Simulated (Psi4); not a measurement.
# C2H3AlF2 (SMILES C=[CH][Al]([F])[F]): PBE0/def2-SVP

What is the vertical singlet–triplet gap of C2H3AlF2 at PBE0/def2-SVP? 

Program for the calculation: Psi4 1.11.

2 further runs of the same task are left out: 2 set aside as unsound or not needed. Runs told in other sessions of the task aren't counted.

### 1 Starting point

The species is C2H3AlF2 (8 atoms), meant as a singlet with charge 0. SMILES: `C=[CH][Al]([F])[F]`. Geometry: relaxed at PBE0-D4/def2-TZVP.

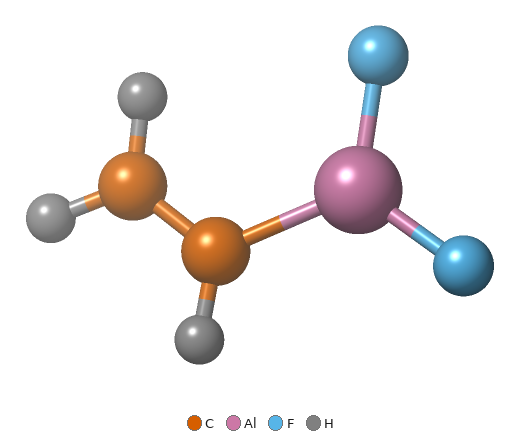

Viewed from a chosen angle; carbon orange, aluminium pink, fluorine blue, hydrogen grey.

### 2 The energy at PBE0/def2-SVP

calc.inp

```
memory 2200 MB

molecule {
  0 1
  C      0.84149504     0.00245664     2.50161944
  C     -0.43123550    -1.07601006     0.60962565
  Al    -0.53025715     0.47507715    -2.66054541
  F     -2.06074634    -0.75948093    -5.06030862
  F      0.96300443     3.15546468    -3.13751228
  H      1.85438825     1.77388591     2.26464779
  H      0.93465854    -0.82921182     4.37962927
  H     -1.39726350    -2.85008494     0.99796437
  units au
  symmetry c1
  no_reorient
  no_com
}

set globals {
  reference            rks
  puream               true
  e_convergence        1e-09
  d_convergence        1e-08
  scf_type             pk
  dft_radial_points    99
  dft_spherical_points 590
}

energy_value, wavefunction = energy('pbe0/def2-SVP', return_wfn=True)
```

Command:

```console
$ psi4 -n 1 calc.inp calc.out
```

calc.out:

```text
[...]
  Running in c1 symmetry.
[...]
  Nuclear repulsion =  202.225490676850569
[...]
  Multiplicity = 1
[...]
  Nalpha       = 23
  Nbeta        = 23
[...]
    Number of basis functions: 89
[...]
   @RKS iter   1:  -519.26047117330415   -6.71279e-01   9.17921e-03 DIIS/ADIIS
[...]
   @RKS iter  11:  -519.56547510931000   -3.10365e-11   9.52052e-09 DIIS
[...]
    Orbital Energies [Eh]
    ---------------------
    Doubly Occupied:
       1A    -56.178504     2A    -24.734401     3A    -24.734368
       4A    -10.262153     5A    -10.240068     6A     -4.212374
       7A     -2.748946     8A     -2.744562     9A     -2.741487
      10A     -1.156029    11A     -1.147455    12A     -0.789887
      13A     -0.592897    14A     -0.499324    15A     -0.479115
      16A     -0.451700    17A     -0.439403    18A     -0.429383
      19A     -0.419534    20A     -0.413393    21A     -0.405132
      22A     -0.331027    23A     -0.312729
[...]
  @RKS Final Energy:  -519.56547510931000
   => Energetics <=
    Nuclear Repulsion Energy =            202.2254906768505691
    One-Electron Energy =               -1123.0405104277474493
    Two-Electron Energy =                 440.0586374678085804
    DFT Exchange-Correlation Energy =     -38.8090928262217005
    Empirical Dispersion Energy =           0.0000000000000000
    VV10 Nonlocal Energy =                  0.0000000000000000
    Total Energy =                       -519.5654751093100003
[...]
 Multipole Moments:
 ------------------------------------------------------------------------------------
     Multipole            Electronic (a.u.)      Nuclear  (a.u.)        Total (a.u.)
 ------------------------------------------------------------------------------------
 L = 1.  Multiply by 2.5417464519 to convert [e a0] to [Debye]
 Dipole X            :         13.0010851          -12.9196796            0.0814055
 Dipole Y            :        -19.7082874           19.3931253           -0.3151620
 Dipole Z            :         82.9123987          -82.0577665            0.8546322
 Magnitude           :                                                    0.9145219
[...]
```

Wall time 14 s (1 thread of Intel Xeon Platinum 8488C (Sapphire Rapids), shared host); peak memory 1.2 GiB.

### 3 The triplet

run.py

```python
import psi4

psi4.set_memory('2200 MB')
psi4.set_num_threads(1)
psi4.core.set_output_file('psi4.out', False)

mol = psi4.geometry("""
0 3
C      0.445300     0.001300     1.323800
C     -0.228200    -0.569400     0.322600
Al    -0.280600     0.251400    -1.407900
F     -1.090500    -0.401900    -2.677800
F      0.509600     1.669800    -1.660300
H      0.981300     0.938700     1.198400
H      0.494600    -0.438800     2.317600
H     -0.739400    -1.508200     0.528100
units angstrom
symmetry c1
""")

options = {'basis': 'def2-SVP', 'reference': 'uks', 'puream': True, 'e_convergence': 1e-09, 'd_convergence': 1e-08, 'scf_type': 'pk', 'dft_radial_points': 99, 'dft_spherical_points': 590, 'maxiter': 100}
psi4.set_options(options)

e_tot, wfn = psi4.energy('PBE0', molecule=mol, return_wfn=True)
psi4.oeprop(wfn, 'MULLIKEN_CHARGES', 'DIPOLE', 'WIBERG_LOWDIN_INDICES')
print(f'total energy {e_tot:.8f} hartree = {e_tot * 27.211386:.5f} eV')
```

Command:

```console
$ python run.py
```

psi4.out, cut to the lines that bear on the results:

```text
[...]
  Running in c1 symmetry.
[...]
  Nuclear repulsion =  202.225490550391129
[...]
  Multiplicity = 3
[...]
  Nalpha       = 24
  Nbeta        = 22
[...]
    Number of basis functions: 89
[...]
   @UKS iter   1:  -519.02010536457658   -4.30913e-01   9.45768e-03 ADIIS/DIIS
[...]
   @UKS iter  15:  -519.41570656082808   -2.48974e-11   4.89184e-09 DIIS
[...]
   @S^2 Observed:                2.006385881E+00
[...]
  @UKS Final Energy:  -519.41570656082808
   => Energetics <=
    Nuclear Repulsion Energy =            202.2254905503911289
    One-Electron Energy =               -1122.8247372658011045
    Two-Electron Energy =                 440.0315697781649646
    DFT Exchange-Correlation Energy =     -38.8480296235829883
    Empirical Dispersion Energy =           0.0000000000000000
    VV10 Nonlocal Energy =                  0.0000000000000000
    Total Energy =                       -519.4157065608280845
  UHF NO Occupations:
  HONO-2 :   22  A 1.9984099
  HONO-1 :   23  A 1.0000000
[...]
 Multipole Moments:
 ------------------------------------------------------------------------------------
     Multipole            Electronic (a.u.)      Nuclear  (a.u.)        Total (a.u.)
 ------------------------------------------------------------------------------------
 L = 1.  Multiply by 2.5417464519 to convert [e a0] to [Debye]
 Dipole X            :         -1.4327192            1.4983895            0.0656702
 Dipole Y            :          1.9581402           -2.3740520           -0.4159118
 Dipole Z            :         -8.1892175            9.1874944            0.9982769
 Magnitude           :                                                    1.0834445
[...]
  Mulliken Charges: (a.u.)
   Center  Symbol    Alpha    Beta     Spin     Total
       1     C     3.56883  2.49762  1.07121 -0.06645
       2     C     3.66067  2.67447  0.98620 -0.33513
       3    AL     6.04928  5.94978  0.09950  1.00094
       4     F     4.70601  4.70125  0.00476 -0.40726
       5     F     4.70654  4.70190  0.00465 -0.40844
       6     H     0.43447  0.49314 -0.05866  0.07239
       7     H     0.43811  0.49764 -0.05953  0.06425
       8     H     0.43610  0.48421 -0.04811  0.07969
   Total alpha = 24.00000, Total beta = 22.00000, Total charge =  0.00000
[...]
```

On the terminal:

```text
total energy -519.41570656 hartree = -14134.02129 eV
```

Wall time 27 s (1 thread of Intel Xeon Platinum 8488C (Sapphire Rapids), shared host); peak memory 1.2 GiB.

### 4 Summary of results

At PBE0/def2-SVP:

```
                                        quantity          value
                           singlet: total energy  -519.56548 Eh
                          singlet: dipole moment         2.32 D
                            singlet: HOMO energy       -8.51 eV
                            singlet: LUMO energy       -1.20 eV
                          singlet: HOMO–LUMO gap        7.31 eV
                           triplet: total energy  -519.41571 Eh
                          triplet: dipole moment         2.75 D
     triplet: HOMO energy (highest over α and β)       -4.46 eV
                                   triplet: ⟨S²⟩          2.006
vertical energy of the triplet above the singlet       4.075 eV
```

**Reading.** At this shape the triplet lies 4.08 eV (393 kJ/mol) above the singlet. Mulliken charges (triplet) run from -0.41 on F5 to +1.00 on Al3; they depend strongly on the basis.
